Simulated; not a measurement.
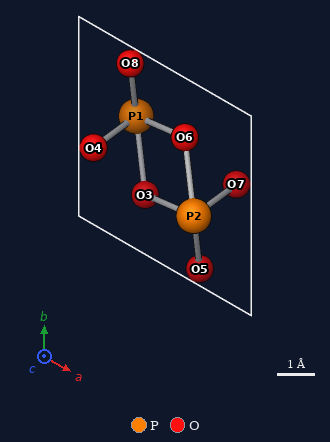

Fig. 1: The input geometry (ball-and-stick view of the cell of the calculation, along the c axis; atoms are numbered from 1 in the order of the input). Near neighbours in the crystal (not all of them lie inside the picture): P has 9 O at 2.13 to 2.17 Å; O has 3 P at 2.13 to 2.17 Å.

Single-point calculation of PO$_{3}$

The run: single-point calculation of PO$_{3}$ (P6₃/m, 8 atoms in the cell). Method and program: DFT PBE, scalar-relativistic, plane waves, PAW, spin-polarised.

The structure was made by swapping elements on the sites of another compound; it need not be a known phase. It belongs to a series of runs on one base structure; here: LaBr3 type (P6_3/m, No. 176). Figures and captions count atoms from 1; the log counts them from 0 in places.

**Output**
```
Engine: dft, aarch64-unknown-linux-gnu
Pseudopotentials: kind: paw
Pseudopotential: P, paw, valence charge 5, recommended cutoff 420 eV (normal), P.paw
Pseudopotential: O, paw, valence charge 6, recommended cutoff 420 eV (normal), O.paw
Functional definition: PBE
  parameter kappa = 0.804
  parameter beta = 0.06672455060314922
  exchange = pbe_x(kappa = kappa, mu = beta*pi^2/3)
  correlation = pbe_c(beta = beta)
Crystal: 8 atoms, lattice volume = 80.533 Å³
Basis set: ecut = 420 eV, 1565 PW (Γ), exchange–correlation on 80×80×48 points (8 copies of the dense FFT grid, shifted against one another)
Bands: 34, of which v1, the nominal top of the filled ones, is band 23 counted from 1 (22 counted from 0)
Symmetry: 12 space group operations
Space group: P63/m (ITA 176), of the structure as read, at distance tolerance 4.3e-5 Å
Magnetic group: BNS 176.143 (UNI 1373), of the structure as read, at distance tolerance 4.3e-5 Å
k-points: 32 of 216
Non-local potential: P, projectors of the file, l = 0: 2, l = 1: 2, l = 2: 2
Non-local potential: O, projectors of the file, l = 0: 2, l = 1: 2, l = 2: 1
PAW form: soft (Blöchl's): semilocal exchange-correlation on the pseudo side does not see the compensation charge
PAW one-centre angular grid: P, 110 points (default); XC on 64 Gauss nodes
PAW one-centre angular grid: O, 110 points (default); XC on 64 Gauss nodes
Initial density: superposition of atomic densities (chi_scale 0.1, normalization cell, long waves kept (reshape's long-wave potential 0.11 eV rms))
Starting moments: Σ|m| = 6 μB on 6 of 8 sites
Initial wavefunctions: pseudopotential atomic-orbital guess
Functional: x = pbe(κ = 0.804, μ = 0.2195149727645171), c = pbe(β = 0.06672455060314922)
SCF iter   1: F=—  HF=-4899.356638 eV  |F-HF|=—  |Δ(HF+E_count)|=         —  Δρ=7.28e-2 (↑4.29e-2 ↓7.28e-2)  dr2=6.01e0  dr2_m=1.56e0  M=2.069 μB ∫|m|=2.788 μB  β_m=0.30  ethr=3.10e-3  ⟨swp⟩=7.4  Hψ=10671  notcnv=0
preconditioner: auto → Kerker (q_TF=auto, 2.485 Å⁻¹)  [metal: Δε(μ)=0.031 eV  Ē_g=13.527 eV  σ=0.100 eV  W_gap=0.17  n_scr=26 (ndim 8)  ℏωp=28.1 eV  f_vac=0.037  D(μ)=5.84/eV (n_scr^D=68)]
spin=Collinear: Kerker preconditioning applied to the charge; magnetization (m = ρ↑ − ρ↓) channel mixes plain (no charge-response kernel on spin).
SCF iter   2: F=—  HF=-4898.763785 eV  |F-HF|=—  |Δ(HF+E_count)|=   5.93e-1  Δρ=4.40e-2 (↑3.53e-2 ↓4.40e-2)  dr2=1.80e0  dr2_m=8.25e-1  M=2.068 μB ∫|m|=2.698 μB  β_m=0.30  ethr=3.10e-3  ⟨swp⟩=3.3  Hψ=3931  notcnv=0  defer=128
SCF iter   3: F=—  HF=-4898.611808 eV  |F-HF|=—  |Δ(HF+E_count)|=   1.52e-1  Δρ=3.14e-2 (↑3.14e-2 ↓2.13e-2)  dr2=1.81e-1  dr2_m=4.43e-1  M=2.074 μB ∫|m|=2.641 μB  β_m=0.30  ethr=3.10e-3  ⟨swp⟩=3.9  Hψ=3802  notcnv=0  defer=128
SCF iter   4: F=—  HF=-4898.669638 eV  |F-HF|=—  |Δ(HF+E_count)|=   5.78e-2  Δρ=1.90e-2 (↑1.67e-2 ↓1.90e-2)  dr2=1.20e-2  dr2_m=2.33e-1  M=2.066 μB ∫|m|=2.580 μB  β_m=0.30  ethr=3.94e-4  ⟨swp⟩=2.4  Hψ=4270  notcnv=0  defer=128
SCF iter   5: F=—  HF=-4898.723356 eV  |F-HF|=—  |Δ(HF+E_count)|=   5.37e-2  Δρ=1.37e-2 (↑1.29e-2 ↓1.37e-2)  dr2=2.77e-3  dr2_m=1.29e-1  M=2.065 μB ∫|m|=2.532 μB  β_m=0.30  ethr=2.61e-5  ⟨swp⟩=2.3  Hψ=3429  notcnv=0  defer=128
SCF iter   6: F=—  HF=-4898.753441 eV  |F-HF|=—  |Δ(HF+E_count)|=   3.01e-2  Δρ=1.01e-2 (↑1.01e-2 ↓9.72e-3)  dr2=4.99e-4  dr2_m=7.21e-2  M=2.065 μB ∫|m|=2.492 μB  β_m=0.30  ethr=6.01e-6  ⟨swp⟩=2.1  Hψ=3529  notcnv=0  defer=128
SCF iter   7: F=—  HF=-4898.769771 eV  |F-HF|=—  |Δ(HF+E_count)|=   1.63e-2  Δρ=7.47e-3 (↑7.47e-3 ↓7.44e-3)  dr2=2.94e-4  dr2_m=4.10e-2  M=2.065 μB ∫|m|=2.460 μB  β_m=0.30  ethr=1.09e-6  ⟨swp⟩=2.0  Hψ=3556  notcnv=0  defer=128
Mixer restart at iter 7: flushing history
spin-set hold released at iteration 7 (site moments contracting): the magnetisation degrees of freedom join the quasi-Newton model from the next iteration; the mixer history was flushed
SCF iter   8: F=—  HF=-4898.779127 eV  |F-HF|=—  |Δ(HF+E_count)|=   9.36e-3  Δρ=5.72e-3 (↑5.62e-3 ↓5.72e-3)  dr2=2.23e-4  dr2_m=2.37e-2  M=2.065 μB ∫|m|=2.435 μB  β_m=0.65  ethr=6.40e-7  ⟨swp⟩=2.0  Hψ=3546  notcnv=0  defer=128
SCF iter   9: F=—  HF=-4898.792707 eV  |F-HF|=—  |Δ(HF+E_count)|=   1.36e-2  Δρ=6.84e-4 (↑4.37e-4 ↓6.84e-4)  dr2=6.15e-5  dr2_m=2.10e-4  M=2.065 μB ∫|m|=2.342 μB  β_m=0.82  ethr=4.85e-7  ⟨swp⟩=3.3  Hψ=5001  notcnv=0  defer=128
SCF iter  10: F=—  HF=-4898.793012 eV  |F-HF|=—  |Δ(HF+E_count)|=   3.05e-4  Δρ=1.32e-4 (↑8.52e-5 ↓1.32e-4)  dr2=8.68e-6  dr2_m=7.65e-6  M=2.065 μB ∫|m|=2.327 μB  β_m=0.91  ethr=1.34e-7  ⟨swp⟩=2.0  Hψ=3551  notcnv=0  defer=128
SCF iter  11: F=—  HF=-4898.793029 eV  |F-HF|=—  |Δ(HF+E_count)|=   1.64e-5  Δρ=2.58e-5 (↑2.58e-5 ↓2.39e-5)  dr2=2.68e-6  dr2_m=6.65e-8  M=2.065 μB ∫|m|=2.323 μB  β_m=0.96  ethr=1.89e-8  ⟨swp⟩=2.4  Hψ=3887  notcnv=0  defer=128
SCF iter  12: F=—  HF=-4898.793030 eV  |F-HF|=—  |Δ(HF+E_count)|=   9.27e-7  Δρ=1.91e-5 (↑1.91e-5 ↓1.80e-5)  dr2=1.87e-6  dr2_m=6.99e-9  M=2.065 μB ∫|m|=2.322 μB  β_m=0.92  ethr=5.83e-9  ⟨swp⟩=2.0  Hψ=3086  notcnv=0  defer=128
SCF iter  13: F=—  HF=-4898.793030 eV  |F-HF|=—  |Δ(HF+E_count)|=   2.53e-7  Δρ=5.43e-6 (↑5.43e-6 ↓4.91e-6)  dr2=1.82e-7  dr2_m=5.20e-9  M=2.065 μB ∫|m|=2.322 μB  β_m=0.96  ethr=4.07e-9  ⟨swp⟩=2.3  Hψ=2909  notcnv=0  defer=128
SCF iter  14: F=-4898.793030 eV  HF=-4898.793030 eV  |F-HF|=2.91e-11  |Δ(HF+E_count)|=   2.41e-8  Δρ=1.46e-6 (↑8.34e-7 ↓1.46e-6)  dr2=3.51e-9  dr2_m=5.87e-10  M=2.065 μB ∫|m|=2.322 μB  ethr=2.17e-10  ⟨swp⟩=12.9  Hψ=11148  notcnv=0
SCF 1 converged in 14 iterations: F = -4898.793030 eV  dr2 = 3.51e-9
  greatest PAW one-centre occupation: 0.886 electrons in one spin orbital (limit 2), on the O atom at site 7 (counted from 0), in its partial waves of l = 0
```

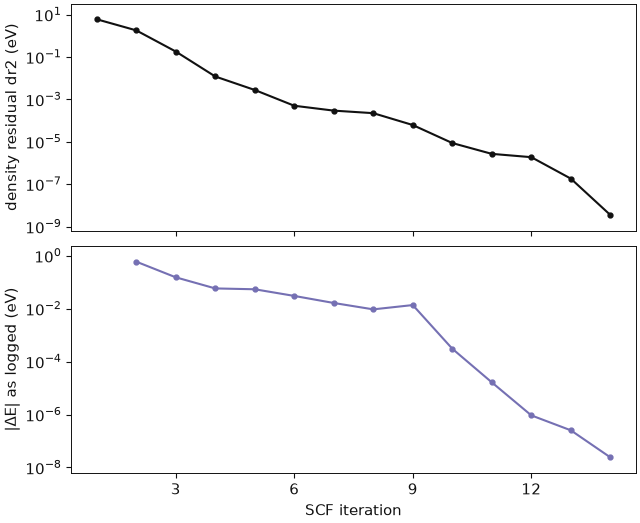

Fig. 2: Convergence of the self-consistent field: density residual dr2 and size of the energy change against the SCF iteration. The residual falls at every step.

```
SCF converged after 14 iterations
Magnetization: 2.0648 μB (24.0324 up, 21.9676 down)
Absolute magnetization: 2.3223 μB (∫|ρ↑−ρ↓|, with the PAW one-centre terms)
Spin contamination: 0.0187 ħ² per cell (⟨S²⟩ above its minimum at these occupations)
Per-site moments (μB) at R_I (Å): [(-0.03970944498218161, 0.8776447775046139), (-0.03970944498218151, 0.8776447775046139), (0.3448535272473269, 0.8776447775046142), (0.3448535272473268, 0.8776447775046141), (0.3448535272473268, 0.8776447775046139), (0.3448535272473271, 0.8776447775046142), (0.3448535272473268, 0.8776447775046141), (0.34485352724732676, 0.8776447775046139)]
Free energy (F): -4898.793030 eV
Harris-Foulkes:  -4898.793030 eV  (|F-HF|=2.91e-11)
Internal energy: -4898.770476 eV  (E = F + TS)
E sigma→0 (E₀):  -4898.781753 eV
Entropy (-TS):   -0.022554 eV (-2.819 meV/atom)
Fermi energy:    5.875889 eV
--- Per-component energies (eV) ---
  E_band       = -57.624233
  E_kinetic    = 1154.608013
  E_local      = -2017.040222  (includes V_loc(G=0)·N_el)
  E_nonlocal   = 348.122422
  E_hartree    = 672.989444
  E_xc         = -553.789365
  E_vxc        = -671.363699  (∫ρ·V_xc dr)
  E_paw        = -2076.653367  (= ΣΔE_a)
  E_vpaw       = -217.944935  (= ΣTr[D̂ρ^β])
  E_aug_tail   = 0.013318  (compensation charges beyond the density's cutoff)
  E_ewald      = -2427.020719
  E_smearing   = -0.022554  (= −TS)
  E_closure    = 0.000000  (closes the sum)
  Σ components = -4898.793030   (vs F -4898.793030, Δ=0.00e0)
--- Forces (eV/Å), atoms counted from 1 ---
  atom   1  P     -0.00000000     0.00000000     0.00000000
  atom   2  P      0.00000000    -0.00000000     0.00000000
  atom   3  O      1.50951571     0.95211215     0.00000000
  atom   4  O     -0.06979546     1.78333503     0.00000000
  atom   5  O     -1.57931117     0.83122287     0.00000000
  atom   6  O     -1.50951571    -0.95211215     0.00000000
  atom   7  O      0.06979546    -1.78333503     0.00000000
  atom   8  O      1.57931117    -0.83122287     0.00000000
  max |Σ_I F_I| component: 3.33e-16 eV/Å
--- Stress (GPa, compression-positive) ---
      -22.962004      -0.000004       0.000000
        0.000004     -22.962004       0.000000
        0.000000       0.000000     -37.792921
  P = ⅓ Tr σ = -27.9056 GPa (-279.056 kbar)
--- Band table (eV; the first three rows and the last of 64) ---
  k-point 0 ↑: bands = ["-14.5508", "-11.7533", "-11.7533", "-11.2591", "-11.2591", "-11.1006", "-4.4564", "-1.4582", "0.6399", "1.1982", "1.1982", "2.3067", "2.3067", "3.6621", "3.6621", "3.7188", "3.8166", "4.0465", "4.0465", "4.1285", "4.1285", "4.7635", "4.7635", "4.8198", "5.2230", "6.7272", "10.8852", "10.8852", "11.2522", "11.8225", "11.8225", "12.2508", "17.3558", "17.9521"]
  k-point 1 ↑: bands = ["-14.2856", "-11.6368", "-11.6368", "-11.1990", "-11.1990", "-11.1645", "-4.7802", "-1.5094", "0.7914", "0.7914", "0.7918", "1.3350", "1.3976", "1.3976", "3.6091", "3.6091", "3.8003", "3.8003", "4.5314", "4.8035", "4.8035", "4.9792", "5.1757", "5.1757", "6.3530", "6.9766", "11.1420", "11.1420", "11.1893", "11.8688", "11.8688", "12.4103", "17.8259", "18.4033"]
  k-point 2 ↑: bands = ["-13.5408", "-11.5803", "-11.3643", "-11.3643", "-11.0986", "-11.0986", "-4.9812", "-2.5588", "-0.0354", "-0.0354", "0.1333", "0.1333", "0.4366", "1.0178", "3.8321", "3.8321", "4.1877", "4.1877", "4.4190", "4.4463", "5.1442", "5.1442", "5.2556", "5.2556", "7.3074", "7.3977", "11.5476", "11.5476", "11.6526", "11.8148", "11.8148", "12.6440", "19.1964", "19.2494"]
  k-point 31 ↓: bands = ["-11.7453", "-11.7453", "-10.8164", "-10.8164", "-10.6504", "-10.6504", "-4.2086", "-4.2086", "-0.2123", "-0.2123", "0.8116", "0.8116", "2.4908", "2.4908", "2.9522", "2.9522", "4.2293", "4.2293", "4.9311", "4.9311", "5.6687", "5.6687", "6.0551", "6.0551", "7.2446", "7.2446", "11.8889", "11.8889", "12.3019", "12.3019", "13.0705", "13.0705", "20.1487", "20.1487"]
--- Löwdin populations: 8 sites ---
  site symbol       q [e]    m [muB]
     0      P      3.5130    -0.0812
     1      P      3.5130    -0.0812
     2      O      6.4218     0.3740
     3      O      6.4218     0.3740
     4      O      6.4218     0.3740
     5      O      6.4218     0.3740
     6      O      6.4218     0.3740
     7      O      6.4218     0.3740
  spilling = 0.009633 (of n_electrons = 46.000000)
```

**File populations.tsv**
```
# site	symbol	l	j	q_up	q_dn
# orbitals = lowdin
# n_electrons = 46.000000
# spilling = 0.009633
0	P	0_3S	-	0.691736	0.708829
0	P	1_3P	-	1.024162	1.088267
1	P	0_3S	-	0.691736	0.708829
1	P	1_3P	-	1.024162	1.088267
2	O	0_2S	-	0.949899	0.948537
2	O	1_2P	-	2.447992	2.075389
3	O	0_2S	-	0.949899	0.948537
3	O	1_2P	-	2.447992	2.075389
4	O	0_2S	-	0.949899	0.948537
4	O	1_2P	-	2.447992	2.075389
5	O	0_2S	-	0.949899	0.948537
5	O	1_2P	-	2.447992	2.075389
6	O	0_2S	-	0.949899	0.948537
6	O	1_2P	-	2.447992	2.075389
7	O	0_2S	-	0.949899	0.948537
7	O	1_2P	-	2.447992	2.075389
```

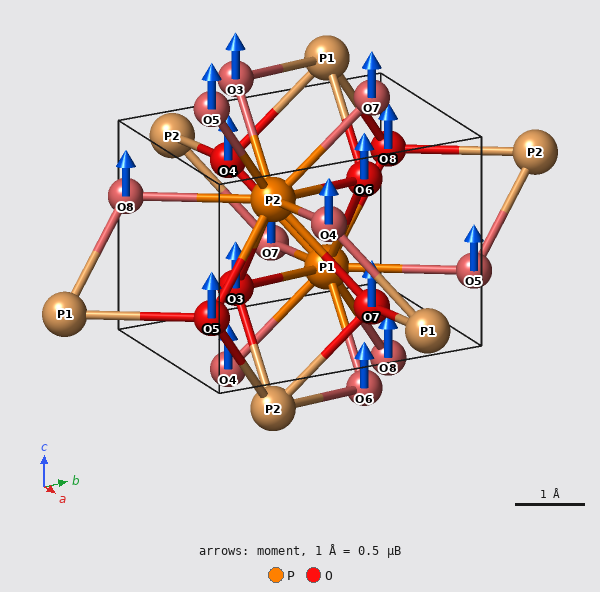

Fig. 3: Magnetic moments of the sites as blue arrows (ball-and-stick view of the cell of the calculation, seen slightly off an axis; neighbours outside the cell are drawn fainter; atoms are numbered from 1 in the order of the input); small moments hardly show. The run is collinear, so the axis drawn is arbitrary. Site moments: all 6 O atoms (0.34 μB). They are counted near the atoms and needn't add up to the moment of the cell.

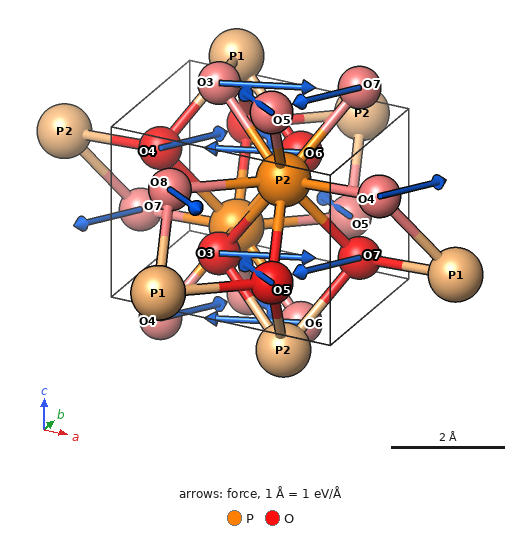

Fig. 4: Forces on the atoms as blue arrows (ball-and-stick view of the cell of the calculation, seen slightly off an axis; neighbours outside the cell are drawn fainter; atoms are numbered from 1 in the order of the input). The largest act on all 6 O atoms (1.78 eV/Å). The geometry is not a stationary point of this energy.

This output came from the following input.

**The input**
```yaml
crystal:
  lattice:
    - [5.4754489249, 0.0, 0.0]
    - [-2.7377244624, 4.741877866, 0.0]
    - [0.0, 0.0, 3.1017322273]
  atoms:
    - { symbol: P, position: [0.3333333333, 0.6666666667, 0.25] }
    - { symbol: P, position: [0.6666666667, 0.3333333333, 0.75] }
    - { symbol: O, position: [0.38506, 0.29878, 0.25], spin: 1.0 }
    - { symbol: O, position: [0.08628, 0.38506, 0.75], spin: 1.0 }
    - { symbol: O, position: [0.70122, 0.08628, 0.25], spin: 1.0 }
    - { symbol: O, position: [0.61494, 0.70122, 0.75], spin: 1.0 }
    - { symbol: O, position: [0.91372, 0.61494, 0.25], spin: 1.0 }
    - { symbol: O, position: [0.29878, 0.91372, 0.75], spin: 1.0 }
basis:
  ecutwfc: 420
kpoints:
  mp_grid: { grid: [6, 6, 6] }
hamiltonian:
  xc: pbe
scf:
  occupations: { method: gaussian, width: 0.1 }
  lower_state_search: "off"
output:
  forces: true
  stress: true
  eigenvalues: true
  populations: true
magnetization:
  spin_polarized: true
```

Run as:
```bash
dft run input.yaml --threads 1 --pin off --max-ram 2560MiB --backend cpu --events-out ev --progress --plain --runs-dir out
```

**Results in brief**

```json
{"quantity": "outcome", "value": "converged"}
{"quantity": "space group (tolerance 0.01 Å)", "value": "P6₃/m (176)"}
{"quantity": "electrons treated", "value": "46"}
{"quantity": "free energy", "value": "−4898.7930 eV"}
{"quantity": "Fermi energy", "value": "5.876 eV"}
{"quantity": "gap on the k-point mesh", "value": "none (metallic)"}
{"quantity": "net moment of the cell", "value": "2.06 μB"}
{"quantity": "integrated absolute moment", "value": "2.32 μB"}
{"quantity": "pressure", "value": "−27.91 GPa"}
{"quantity": "largest force (length of the vector)", "value": "1.785 eV/Å"}
{"quantity": "hardware", "value": "1 thread of Arm Neoverse V2, 112 GiB of memory available, shared host"}
{"quantity": "wall time", "value": "16 s"}
{"quantity": "peak memory", "value": "0.41 GiB"}
```

**Notes**

The cell is under a tension of 28 GPa at this level, so it is not at its equilibrium volume.
